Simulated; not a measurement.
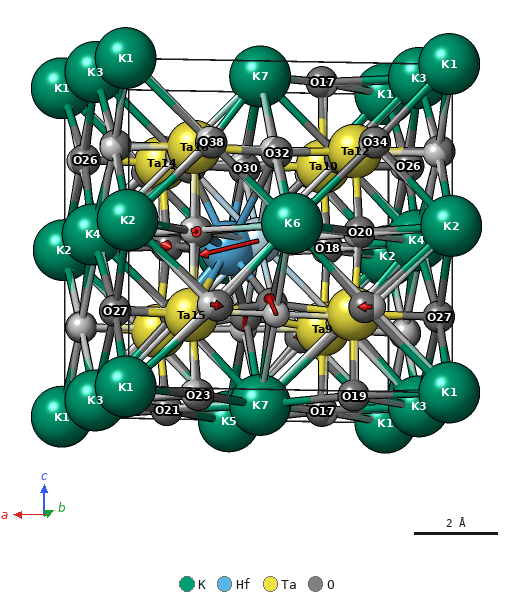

A relaxation of a defect cell of composition K$_{7}$HfTa$_{8}$O$_{24}$ (cell charge +2). The starting structure is drawn faded, the final one solid; red arrows show the displacements, magnified 2 times.

A ball-and-stick model of the cell of the calculation (origin shifted), seen from a free direction.

These are results of an electronic-structure code, DFT, PBEsol, PAW, plane waves, not measurements.

Input file:
```yaml
crystal:
  lattice:
    - [7.970878, 0.000000, 0.000000]
    - [0.000000, 7.970878, 0.000000]
    - [0.000000, 0.000000, 7.970878]
  atoms:
    - { symbol: K, position: [0.998257, 0.996777, 0.998106] }
    - { symbol: K, position: [0.997985, 0.996284, 0.499758] }
    - { symbol: K, position: [0.000230, 0.499422, 0.995781] }
    - { symbol: K, position: [0.996139, 0.499587, 0.501254] }
    - { symbol: K, position: [0.500867, 0.002682, 0.004079] }
    - { symbol: K, position: [0.502216, 0.997380, 0.496620] }
    - { symbol: K, position: [0.498114, 0.500079, 0.999920] }
    - { symbol: Hf, position: [0.500482, 0.497566, 0.495708], spin: 1 }
    - { symbol: Ta, position: [0.245511, 0.250790, 0.254223] }
    - { symbol: Ta, position: [0.249200, 0.249648, 0.748958] }
    - { symbol: Ta, position: [0.253477, 0.750830, 0.244181] }
    - { symbol: Ta, position: [0.250445, 0.750696, 0.746982] }
    - { symbol: Ta, position: [0.754188, 0.248330, 0.247958] }
    - { symbol: Ta, position: [0.753035, 0.246484, 0.750170] }
    - { symbol: Ta, position: [0.754934, 0.751258, 0.253987] }
    - { symbol: Ta, position: [0.749431, 0.753526, 0.754927] }
    - { symbol: O, position: [0.249456, 0.253455, 0.999972] }
    - { symbol: O, position: [0.245846, 0.250411, 0.495107] }
    - { symbol: O, position: [0.249597, 0.749333, 0.002336] }
    - { symbol: O, position: [0.245565, 0.751089, 0.496811] }
    - { symbol: O, position: [0.745243, 0.247074, 0.004655] }
    - { symbol: O, position: [0.747231, 0.250205, 0.503390] }
    - { symbol: O, position: [0.751609, 0.753419, 0.004487] }
    - { symbol: O, position: [0.753483, 0.748649, 0.500233] }
    - { symbol: O, position: [0.000498, 0.252893, 0.246702] }
    - { symbol: O, position: [0.002626, 0.248817, 0.752569] }
    - { symbol: O, position: [0.997178, 0.751170, 0.254551] }
    - { symbol: O, position: [0.999789, 0.750726, 0.746866] }
    - { symbol: O, position: [0.498852, 0.248649, 0.249387] }
    - { symbol: O, position: [0.501904, 0.247236, 0.751416] }
    - { symbol: O, position: [0.497115, 0.754251, 0.249120] }
    - { symbol: O, position: [0.505429, 0.747551, 0.749446] }
    - { symbol: O, position: [0.248598, 0.001056, 0.252634] }
    - { symbol: O, position: [0.248265, 0.999801, 0.749656] }
    - { symbol: O, position: [0.251971, 0.503159, 0.249352] }
    - { symbol: O, position: [0.249390, 0.500568, 0.751046] }
    - { symbol: O, position: [0.748715, 0.001934, 0.250771] }
    - { symbol: O, position: [0.752354, 0.002143, 0.752614] }
    - { symbol: O, position: [0.750552, 0.499045, 0.248936] }
    - { symbol: O, position: [0.746346, 0.496209, 0.751254] }
  symmetry: { detect: false }
kpoints:
  mp_grid: { grid: [1, 1, 1], shift: [0.25, 0.25, 0.25] }
hamiltonian:
  xc: pbesol
total_charge: 2
magnetization:
  spin_polarized: true
scf:
  occupations: { method: fermi_dirac, width: 0.01 }
relax:
  f_tol: 0.03
  max_steps: 80
  escape_saddle: false
  adjacent_minimum: "off"
output:
  forces: true
  eigenvalues: true
  populations: true
  charged_corrections: { epsilon: 200 }
```

Run as
```bash
dft run in.yaml --threads 7 --pin off --max-ram 13300MiB --runs-dir r --events-out ev --progress --plain
```

Describe the change and its energy.

Answer. Over 11 geometry steps the energy falls by 3.641 eV per cell of the calculation. The largest force component goes from 2.5 to 0.021 eV/Å. Hf8 moves most: 0.78 Å along [3 0 −1]. By element the largest moves are Hf 0.78 Å, O 0.52 Å, K 0.15 Å, Ta 0.11 Å. The cell stays as it was. Near-neighbour distances that change, for instance: Hf8–O39 2.800 → 2.073 Å, Hf8–O36 2.855 → 3.557 Å, Hf8–O24 2.841 → 2.148 Å, Hf8–O40 2.827 → 2.159 Å. Among the angles between lasting bonds that change: Hf8–O29–Ta9 89.2° → 121.4°, Hf8–O31–Ta11 90.8° → 122.5°, Ta11–O31–Ta15 178.5° → 151.1°.

Limits of the set-up: the periodic images lie only 8.0 Å apart, so the values are limited by the cell's size; the cell is charged, on a uniform background, and energies carry no finite-size correction.

Run time: the PBEsol relaxation behind this (40 atoms in its input) took 1.9 min of wall time on 7 threads of Arm Neoverse V2. The host was shared, and the program was a development build.
